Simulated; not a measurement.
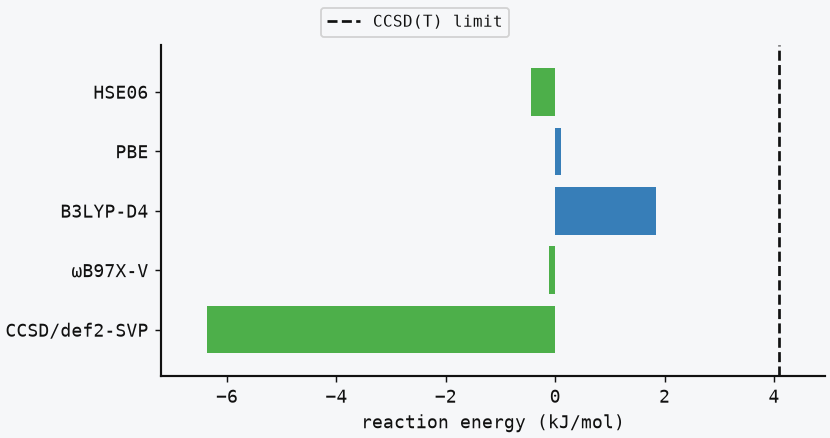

Electronic reaction energy of CBrFI₂ (FC(Br)(I)I) + HCl (Cl) → CClFI₂ (FC(Cl)(I)I) + HBr (Br) (SMILES in brackets) at several levels (functionals in def2-TZVPP unless a basis is named), isolated molecules at PBE0-D4 triple-zeta geometries, minima by their frequencies, no zero-point or thermal terms. The line is frozen-core CCSD(T) at the basis limit (MP2 extrapolated from triple and quadruple zeta, plus CCSD(T) less MP2 in a smaller set). No dispersion term is added to HSE06 and PBE. The distance of CCSD/def2-SVP to the limit includes basis error. Core potentials past Kr.

> Which level comes closest to the line (CCSD(T) limit), and which misses most?

Closest B3LYP-D4 (1.8 kJ/mol), against 4.1 kJ/mol; farthest CCSD/def2-SVP (−6.4 kJ/mol).

> Give the values.

| level | kJ/mol | less CCSD(T) limit |
| --- | --- | --- |
| HSE06 | −0.4 | −4.5 |
| PBE | 0.1 | −4.0 |
| B3LYP-D4 | 1.8 | −2.3 |
| ωB97X-V | −0.1 | −4.2 |
| CCSD/def2-SVP | −6.4 | −10.5 |
| CCSD(T) limit | 4.1 | 0.0 |

Caveats: no scalar relativity up to krypton; outer-core shells are correlated without core-valence functions, which makes the correlated values less sure; spin-orbit coupling is left out, and with I it can shift these values.
